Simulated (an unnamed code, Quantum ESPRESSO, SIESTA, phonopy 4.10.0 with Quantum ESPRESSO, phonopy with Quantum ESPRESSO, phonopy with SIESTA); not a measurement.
# SiW (Pm-3m): bases and programs for finite displacements

How far do programs and bases agree on the phonons of SiW (Pm-3m)?

Calculated with Quantum ESPRESSO 7.5; DFT LDA, scalar-relativistic, plane waves, JTH PAW pseudopotentials (first level).

The structure was built from a prototype and need not be the compound's stable phase.

### 1. The structure

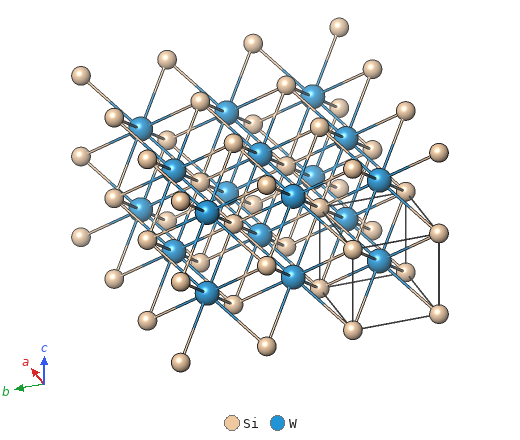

Start, viewed from a free direction; silicon light orange, tungsten blue. 3×3×2 cells are drawn. Some periodic images of atoms are drawn too.

### 2. A first look

A cheap run with smearing and empty bands tells whether the crystal has a gap, which sets the smearing width and the k meshes later on.

This step: DFT LDA, scalar-relativistic, plane waves, PAW; PAW set soft_1 (unnamed code).

Input file input.yaml:

```yaml
crystal:
  lattice:
    - [3.08147116, 0.0, 0.0]
    - [0.0, 3.08147116, 0.0]
    - [0.0, 0.0, 3.08147116]
  atoms:
    - { symbol: Si, position: [0.0, 0.0, 0.0] }
    - { symbol: W, position: [0.5, 0.5, 0.5] }
kpoints:
  mp_grid: { grid: [6, 6, 6] }
hamiltonian:
  xc: lda
  pseudopotentials: { kind: paw, paw: { folder: soft_1 }, xc_functional: pbe }
scf:
  occupations: { method: gaussian, width: 0.1 }
output:
  forces: true
  stress: true
  eigenvalues: true
```

The run is started by

```console
$ dft run input.yaml --threads 4 --pin off --max-ram 17408MiB --backend cpu --events-out ev --progress --plain --runs-dir out
```

Numbers of over 12 decimals in the logs are rounded to 6 here.

The log of the run:

```text
Engine: dft, aarch64-unknown-linux-gnu
Pseudopotentials: kind: paw
Pseudopotential: Si, paw, valence charge 4, recommended cutoff 420 eV (normal), soft_1/Si.paw
Pseudopotential: W, paw, valence charge 14, recommended cutoff 420 eV (normal), soft_1/W.paw
Functional definition: SPW92
  exchange = slater_x
  correlation = pw_c
Crystal: 2 atoms, lattice volume = 29.260 Å³
Basis set: ecut = 420 eV, 587 PW (Γ)
Bands: 13, of which v1, the nominal top of the filled ones, is band 9 counted from 1 (8 counted from 0)
Symmetry: 48 space group operations
Space group: Pm-3m (ITA 221), of the structure as read, at distance tolerance 3.1e-5 Å
k-points: 20 of 216
Non-local potential: Si, projectors of the file, l = 0: 2, l = 1: 2, l = 2: 1
Non-local potential: W, projectors of the file, l = 0: 3, l = 1: 2, l = 2: 2, l = 3: 1
PAW form: soft (Blöchl's): semilocal exchange-correlation on the pseudo side does not see the compensation charge
[...]
E_ewald      = -1615.270511
  E_core_change = 0.367580  (= ΣΔE_core)
  E_smearing   = -0.023943  (= −TS)
  E_closure    = 0.000000  (closes the sum)
  Σ components = -10739.052801   (vs F -10739.052801, Δ=0.00e0)
--- Forces (eV/Å), atoms counted from 1 ---
  atom   1  Si    -0.00000000    -0.00000000     0.00000000
  atom   2  W      0.00000000     0.00000000     0.00000000
  max |Σ_I F_I| component: 4.73e-30 eV/Å
--- Stress (GPa, compression-positive) ---
      -13.459747      -0.000000       0.000000
        0.000000     -13.459747       0.000000
        0.000000       0.000000     -13.459747
  P = ⅓ Tr σ = -13.4597 GPa (-134.597 kbar)
--- Band table (eV; the first three rows and the last of 20) ---
  k-point 0: bands = [... 5 lower, 13.2928, 13.2928, 18.5326, 18.5326, 18.5326, 19.2616, 19.2616, 19.2616]
  k-point 1: bands = [... 5 lower, 13.0466, 13.5313, 16.9158, 16.9158, 18.3436, 18.6510, 21.1644, 21.1644]
  k-point 2: bands = [... 5 lower, 11.2637, 14.0918, 15.5919, 15.5919, 18.9034, 19.1233, 23.3797, 23.4988]
  k-point 19: bands = [... 5 lower, 11.0245, 11.0245, 13.1642, 20.0018, 20.0018, 20.0018, 20.8692, 20.8692]
[key lines of the parts left out:]
SCF converged after 6 iterations
Free energy (F): -10739.052801 eV
Fermi energy:    16.872595 eV
```

Wall time 0.4 s (4 threads of Arm Neoverse V1, shared host); peak memory 0.26 GiB.

Numbers from this step:

| Property | Result |
| --- | --- |
| pressure | -13.46 GPa |
| volume per atom | 14.63 Å³ |
| gap on the k-mesh | 0 eV |

No gap opens on this mesh, so smearing is kept; the start stands at -13 GPa.

### 3. The level's own cell, Quantum ESPRESSO LDA

A level has its own equilibrium cell, which is sought here; levels that aren't relaxed below take the first one's cell. Plane waves with JTH PAW potentials: the basis doesn't move with the atoms and converges with the cutoff.

This step: DFT LDA, scalar-relativistic, plane waves, JTH PAW pseudopotentials (Quantum ESPRESSO 7.5).

Input file relax.py:

```python
import os
import numpy as np
from ase.io import read, write
from ase.calculators.espresso import Espresso, EspressoProfile
from ase.constraints import FixSymmetry
from ase.optimize import BFGS
from ase.filters import FrechetCellFilter

def calculator(label):
    return Espresso(profile=EspressoProfile(command='mpirun -n 4 pw.x -nk 4', pseudo_dir=os.path.abspath('pseudo')), directory=label,
                    pseudopotentials={'Si': 'Si.upf', 'W': 'W.upf'}, kpts=(14, 14, 14),
                    input_data=dict(ecutwfc=54.0, ecutrho=270.0, occupations='smearing', smearing='fd', degauss=0.00735, conv_thr=1e-10,
                                    mixing_beta=0.7, electron_maxstep=200, tprnfor=True, tstress=True))

atoms = read('POSCAR')
atoms.set_constraint(FixSymmetry(atoms, symprec=1e-3))
atoms.calc = calculator('relax')
opt = BFGS(FrechetCellFilter(atoms), trajectory='relax.traj')
if not opt.run(fmax=0.002, steps=80):
    raise RuntimeError('relaxation not converged')
print('cell', atoms.cell.cellpar().round(4), 'volume per atom', round(atoms.get_volume() / len(atoms), 4))
```

Input file POSCAR:

```
Si W 
 1.0000000000000000
     3.0814711600000000    0.0000000000000000    0.0000000000000000
     0.0000000000000000    3.0814711600000000    0.0000000000000000
     0.0000000000000000    0.0000000000000000    3.0814711600000000
 Si  W  
   1   1
Direct
  0.0000000000000000  0.0000000000000000  0.0000000000000000
  0.5000000000000000  0.5000000000000000  0.5000000000000000
```

The run is started by

```console
$ python relax.py
```

The log of the run:

```text
[clock times left out]
Step          Energy          fmax
BFGS:    0   -10695.936658        1.326165
BFGS:    1   -10695.996491        0.777202
BFGS:    2   -10696.025575        0.063372
BFGS:    3   -10696.025768        0.002679
BFGS:    4   -10696.025769        0.000013
cell [ 3.0147  3.0147  3.0147 90.     90.     90.    ] volume per atom 13.6991
```

The steps of the relaxation:

| step | energy less that of the first step (eV) | volume (Å³) |
| --- | --- | --- |
| 1 | 0.0000 | 29.26 |
| 2 | -0.0598 | 28.44 |
| 3 | -0.0889 | 27.32 |
| 4 | -0.0891 | 27.40 |
| 5 | -0.0891 | 27.40 |

| conventional cell, symmetrised | before | after | change |
| --- | --- | --- | --- |
| a (Å) | 3.081 | 3.015 | -2.2 % |
| b (Å) | 3.081 | 3.015 | -2.2 % |
| c (Å) | 3.081 | 3.015 | -2.2 % |
| volume (Å³/atom) | 14.63 | 13.70 | -6.4 % |

Final coordinates:

```
Si W
1.0
     3.01468    0.00000    0.00000
     0.00000    3.01468    0.00000
     0.00000    0.00000    3.01468
Si W
1 1
Direct
  0.00000 0.00000 0.00000
  0.50000 0.50000 0.50000
```

Worked out from the results:

```
volume per atom : 13.70 Å³
```

The cutoff is raised for this step, since the stress converges more slowly than the forces and a low one would shrink the cell.

### 4. Forces on displaced supercells, Quantum ESPRESSO LDA (own cell)

Moving one atom of a 2×2×2 supercell by 0.01 Å and reading all forces gives a row of force constants; symmetry keeps the number of cells small.

Input file forces.py:

```python
import os
import numpy as np
from ase.io import read, write
from ase.calculators.espresso import Espresso, EspressoProfile
from glob import glob

def calculator(label):
    return Espresso(profile=EspressoProfile(command='mpirun -n 4 pw.x -nk 4', pseudo_dir=os.path.abspath('pseudo')), directory=label,
                    pseudopotentials={'Si': 'Si.upf', 'W': 'W.upf'}, kpts=(6, 6, 6),
                    input_data=dict(ecutwfc=40.0, ecutrho=200.0, occupations='smearing', smearing='fd', degauss=0.00735, conv_thr=1e-10,
                                    mixing_beta=0.7, electron_maxstep=200, tprnfor=True, tstress=False))

forces = []
for name in sorted(glob('POSCAR-*')):
    atoms = read(name, format='vasp')
    atoms.calc = calculator(name.replace('POSCAR', 'disp'))
    forces.append(atoms.get_forces())
    print(name, 'energy', round(atoms.get_potential_energy(), 6), 'eV  largest force', round(float(abs(forces[-1]).max()), 5), 'eV/A', flush=True)
np.save('forces.npy', np.array(forces))
```

Input file POSCAR:

```
Si W 
 1.0000000000000000
     3.0146797999999992    0.0000000000000000    0.0000000000000000
     0.0000000000000000    3.0146797999999992    0.0000000000000000
     0.0000000000000000    0.0000000000000000    3.0146797999999992
 Si  W  
   1   1
Direct
  0.0000000000000000  0.0000000000000000  0.0000000000000000
  0.5000000000000000  0.5000000000000000  0.5000000000000000
```

Input file displace.py:

```python
import phonopy
from phonopy.interface.calculator import read_crystal_structure, write_supercells_with_displacements

cell, info = read_crystal_structure('POSCAR', interface_mode='vasp')
ph = phonopy.Phonopy(cell, supercell_matrix=[2, 2, 2], primitive_matrix='P')
ph.generate_displacements(distance=0.01)
write_supercells_with_displacements('vasp', ph.supercell, ph.supercells_with_displacements)
ph.save('phonopy_disp.yaml')
print(len(ph.supercells_with_displacements), 'displaced supercells of', len(ph.supercell), 'atoms')
```

The run is started by

```console
$ python displace.py
$ python forces.py
```

The log of the run:

```text
POSCAR-001 energy -85567.963482 eV  largest force 0.07202 eV/A
POSCAR-002 energy -85567.963505 eV  largest force 0.0675 eV/A
```

The largest force components lie between 0.068 and 0.072 eV/Å. The forces are taken at 40 Ry, well under the cutoff of the relaxation, so they carry a larger basis error.

### 5. Force constants by phonopy, Quantum ESPRESSO LDA (own cell)

Forces over shifts give the constants, symmetry fills in the rest, and the drift of the forces is removed so that the acoustic modes vanish at Γ. Only wavevectors that fit the supercell are exact.

Input file phonons.py:

```python
import numpy as np
import phonopy

ph = phonopy.load('phonopy_disp.yaml', produce_fc=False, is_nac=False)
f = np.load('forces.npy')
ph.forces = f - f.mean(axis=1, keepdims=True)
ph.produce_force_constants()
ph.symmetrize_force_constants()
ph.run_mesh([2, 2, 2], is_gamma_center=True)
for q, w, x in zip(ph.mesh.qpoints, ph.mesh.weights, ph.mesh.frequencies):
    print('q', np.round(q, 4), 'weight', w, 'THz', np.round(x, 3))
ph.run_mesh([15, 15, 15], is_gamma_center=True)
ph.run_thermal_properties(temperatures=[100, 300], cutoff_frequency=0.05)
for t, F, S, C in zip(*ph.thermal_properties.thermal_properties):
    print(f'T {t:.0f} K  F {F:.3f} kJ/mol  S {S:.3f} J/K/mol  Cv {C:.3f} J/K/mol')
```

The run is started by

```console
$ python phonons.py
```

The log of the run:

```text
q [0. 0. 0.] weight 1 THz [-0.    -0.    -0.     8.521  8.521  8.521]
q [-0.5  0.   0. ] weight 3 THz [2.131 2.131 3.936 8.242 8.242 8.644]
q [-0.5 -0.5  0. ] weight 3 THz [-0.616 -0.616  4.05   6.417  7.809  7.809]
q [-0.5 -0.5 -0.5] weight 1 THz [-1.08  -1.08  -1.08   9.369  9.369  9.369]
T 100 K  F 4.791 kJ/mol  S 29.882 J/K/mol  Cv 30.310 J/K/mol
T 300 K  F -6.041 kJ/mol  S 73.403 J/K/mol  Cv 46.029 J/K/mol
```

Worked out from the results:

```
share of modes beyond 3i cm⁻¹ on the dense interpolated mesh       : 0.0057
lowest frequency on the path                                       : -36.02 cm⁻¹
highest optical zone-centre mode (no LO-TO term)                   : 284.2 cm⁻¹
lowest optical zone-centre mode                                    : 284.2 cm⁻¹
lowest mode on the q mesh (acoustic ones at the zone centre apart) : -36.02 cm⁻¹
```

No LO-TO term; unit eigenvectors of the mass-weighted matrix. Modes at Γ, with each element's share of the kinetic energy:

| mode | frequency (cm⁻¹) | symmetry | Si % | W % |
| --- | --- | --- | --- | --- |
| 1 | 0.0 | T1u | 13 | 87 |
| 2 | 0.0 | T1u | 13 | 87 |
| 3 | 0.0 | T1u | 13 | 87 |
| 4 | 284.2 | T1u | 87 | 13 |
| 5 | 284.2 | T1u | 87 | 13 |
| 6 | 284.2 | T1u | 87 | 13 |

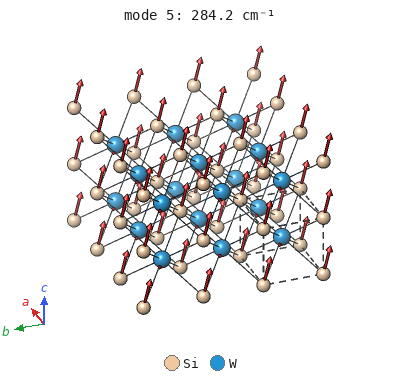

Displacement patterns of mode 5 at Γ; arrows are exaggerated. 3×3×2 cells are drawn. Some periodic images of atoms are drawn too.

Frequencies (cm⁻¹) at each irreducible wavevector; negative means imaginary. Frequencies by wavevector:

| q (fractions) | star | mode 1 | mode 2 | mode 3 | mode 4 | mode 5 | mode 6 |
| --- | --- | --- | --- | --- | --- | --- | --- |
| 0 0 0 | 1 | 0 | 0 | 0 | 284.2 | 284.2 | 284.2 |
| -0.5 0 0 | 3 | 71.09 | 71.09 | 131.3 | 274.9 | 274.9 | 288.3 |
| -0.5 -0.5 0 | 3 | -20.55 | -20.55 | 135.1 | 214 | 260.5 | 260.5 |
| -0.5 -0.5 -0.5 | 1 | -36.02 | -36.02 | -36.02 | 312.5 | 312.5 | 312.5 |

Phonopy, no LO-TO term. The phonon branches at the labelled points (cm⁻¹):

| point | branch 1 | branch 2 | branch 3 | branch 4 | branch 5 | branch 6 |
| --- | --- | --- | --- | --- | --- | --- |
| Γ | 0 | 0 | 0 | 284 | 284 | 284 |
| X | 71 | 71 | 131 | 275 | 275 | 288 |
| M | -21 | -21 | 135 | 214 | 260 | 260 |
| Γ | 0 | 0 | 0 | 284 | 284 | 284 |
| R | -36 | -36 | -36 | 312 | 312 | 312 |
| X | 71 | 71 | 131 | 275 | 275 | 288 |
| jump to R | -36 | -36 | -36 | 312 | 312 | 312 |
| M | -21 | -21 | 135 | 214 | 260 | 260 |

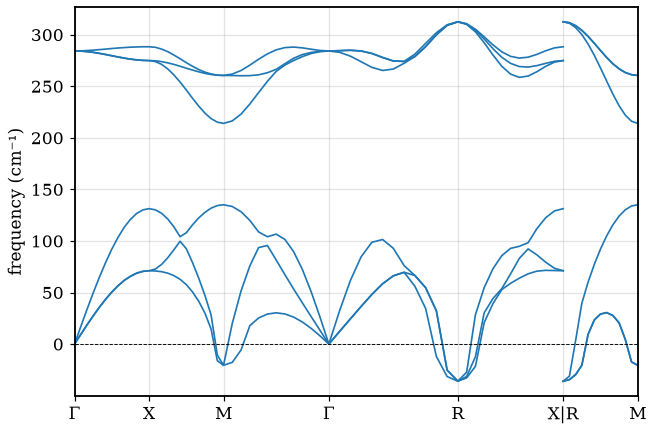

Phonon branches along the path.

The phonon density of states has structure finer than the step of the table below, so its rows give means over 20 cm⁻¹, whole bins alone (the curve runs from -44.3 to 331 cm⁻¹). Peaks (cm⁻¹: height): Si 269.4: 0.103; W 50.1: 0.0358, 101.9: 0.0366, 278.8: 0.00718.

Phonopy on the run's constants, 19x19x19 mesh, Gaussian sigma 2.7 cm-1. Phonon density of states against wavenumber; means over each step; values in 1/cm⁻¹/cell:

| wavenumber (cm⁻¹) | Si | W |
| --- | --- | --- |
| -20 | 6.5e-5 | 0.00119 |
| 0 | 1.1e-4 | 0.00110 |
| 20 | 9.1e-4 | 0.00750 |
| 40 | 0.00291 | 0.0270 |
| 60 | 0.00251 | 0.0325 |
| 80 | 0.00120 | 0.0268 |
| 100 | 7.5e-4 | 0.0319 |
| 120 | 1.8e-4 | 0.0124 |
| 140 | 8.0e-7 | 8.1e-4 |
| 160 | 0 | 0 |
| 180 | 0 | 0 |
| 200 | 4.4e-6 | 0 |
| 220 | 0.00214 | 2.3e-6 |
| 240 | 0.00792 | 5.9e-5 |
| 260 | 0.0502 | 0.00261 |
| 280 | 0.0737 | 0.00570 |
| 300 | 0.00714 | 2.6e-4 |
| 320 | 2.6e-4 | 4.5e-7 |

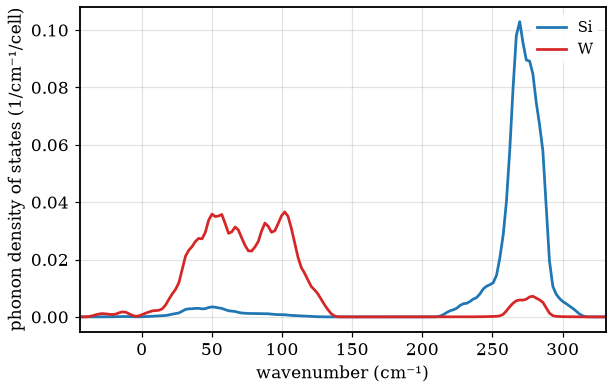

Phonon density of states against wavenumber.

The thermal lines of the log leave the imaginary modes out and are not taken as results.

The lowest mode on the 2×2×2 mesh, acoustic ones at Γ apart, is imaginary, 36i cm⁻¹.

### 6. Relaxing the cell, SIESTA LDA TZP

A level has its own equilibrium cell, which is sought here; levels that aren't relaxed below take the first one's cell. Strictly confined atomic orbitals (TZP) keep the basis small; forces then carry an error of the basis and a ripple from the real-space grid.

This step: DFT LDA, numerical atomic orbitals (TZP), PseudoDojo norm-conserving pseudopotentials converted to PSML (SIESTA 5.4.2).

Input file relax.py:

```python
import os
import numpy as np
from ase.io import read, write
from ase.units import Rydberg
from ase.calculators.siesta import Siesta
from ase.calculators.siesta.parameters import Species
from ase.constraints import FixSymmetry
from ase.optimize import BFGS
from ase.filters import FrechetCellFilter

def calculator(label):
    return Siesta(label='siesta', directory=label, command='mpirun -n 4 siesta < PREFIX.fdf > PREFIX.out', xc='PW92', basis_set='TZP',
                  energy_shift=0.005 * Rydberg, mesh_cutoff=800 * Rydberg, spin='non-polarized', pseudo_path=os.path.abspath('pseudo'), symlink_pseudos=True,
                  species=[Species(symbol=e, basis_set='TZP', pseudopotential=e + '.psml') for e in ['Si', 'W']],
                  fdf_arguments={'kgrid.MonkhorstPack': ['14 0 0 0.0', '0 14 0 0.0', '0 0 14 0.0'], 'SCF.DM.Tolerance': 1e-6, 'MaxSCFIterations': 200, 'SCF.MustConverge': True,
                                 'ElectronicTemperature': '0.1 eV', 'SCF.Mixer.Weight': 0.2, 'SCF.Mixer.History': 8, 'Diag.ParallelOverK': True,
                                 'Grid.CellSampling': ['0.5 0.5 0.0', '0.5 0.0 0.5', '0.0 0.5 0.5']})

atoms = read('POSCAR')
atoms.set_constraint(FixSymmetry(atoms, symprec=1e-3))
atoms.calc = calculator('relax')
opt = BFGS(FrechetCellFilter(atoms), trajectory='relax.traj')
if not opt.run(fmax=0.002, steps=80):
    raise RuntimeError('relaxation not converged')
print('cell', atoms.cell.cellpar().round(4), 'volume per atom', round(atoms.get_volume() / len(atoms), 4))
```

POSCAR is that of step 4.

The run is started by

```console
$ python relax.py
```

The log of the run:

```text
[clock times left out]
Step          Energy          fmax
BFGS:    0    -2181.361749        0.057327
BFGS:    1    -2181.361859        0.031413
BFGS:    2    -2181.361907        0.000520
cell [ 3.012  3.012  3.012 90.    90.    90.   ] volume per atom 13.662
```

Hardware: 4 MPI ranks.

No atom moved by 0.005 Å in the relaxation.

Numbers from this step:

```yaml
volume_per_atom: 13.66 Å³
```

Its volume is 0.3 % below that of the first level.

### 7. Displaced cells, SIESTA LDA TZP (own cell)

Input file forces.py:

```python
import os
import numpy as np
from ase.io import read, write
from ase.units import Rydberg
from ase.calculators.siesta import Siesta
from ase.calculators.siesta.parameters import Species
from glob import glob

def calculator(label):
    return Siesta(label='siesta', directory=label, command='mpirun -n 4 siesta < PREFIX.fdf > PREFIX.out', xc='PW92', basis_set='TZP',
                  energy_shift=0.005 * Rydberg, mesh_cutoff=800 * Rydberg, spin='non-polarized', pseudo_path=os.path.abspath('pseudo'), symlink_pseudos=True,
                  species=[Species(symbol=e, basis_set='TZP', pseudopotential=e + '.psml') for e in ['Si', 'W']],
                  fdf_arguments={'kgrid.MonkhorstPack': ['6 0 0 0.0', '0 6 0 0.0', '0 0 6 0.0'], 'SCF.DM.Tolerance': 1e-6, 'MaxSCFIterations': 200, 'SCF.MustConverge': True,
                                 'ElectronicTemperature': '0.1 eV', 'SCF.Mixer.Weight': 0.2, 'SCF.Mixer.History': 8, 'Diag.ParallelOverK': True,
                                 'Grid.CellSampling': ['0.5 0.5 0.0', '0.5 0.0 0.5', '0.0 0.5 0.5']})

forces = []
for name in sorted(glob('POSCAR-*')):
    atoms = read(name, format='vasp')
    atoms.calc = calculator(name.replace('POSCAR', 'disp'))
    forces.append(atoms.get_forces())
    print(name, 'energy', round(atoms.get_potential_energy(), 6), 'eV  largest force', round(float(abs(forces[-1]).max()), 5), 'eV/A', flush=True)
np.save('forces.npy', np.array(forces))
```

Input file POSCAR:

```
Si W 
 1.0000000000000000
     3.0119502000000007    0.0000000000000000    0.0000000000000000
     0.0000000000000000    3.0119502000000007    0.0000000000000000
     0.0000000000000000    0.0000000000000000    3.0119502000000007
 Si  W  
   1   1
Direct
  0.0000000000000000  0.0000000000000000  0.0000000000000000
  0.5000000000000000  0.5000000000000000  0.5000000000000000
```

displace.py is that of step 4.

The run is started by

```console
$ python displace.py
$ python forces.py
```

The log of the run:

```text
POSCAR-001 energy -17450.291884 eV  largest force 0.0726 eV/A
POSCAR-002 energy -17450.291918 eV  largest force 0.06837 eV/A
```

Hardware: 4 MPI ranks.

Numbers from this step:

```
net force left over, by displaced cell : 8.00e-5, 2.20e-4 eV/Å
```

The largest force components lie between 0.068 and 0.073 eV/Å.

(Part 1 of 2 ends here.)

[Host names and launcher messages were left out of these logs when they were recorded.]

[Logs are printed without paths, hosts, clocks, repeated set-up lines and the standing remarks that a program may print on its own settings, such as how far it seeks lower states.]

[Hosts, paths, dates, database ids (printed as entryN), source tags and the programs' standing remarks are cut or masked in the printed files.]
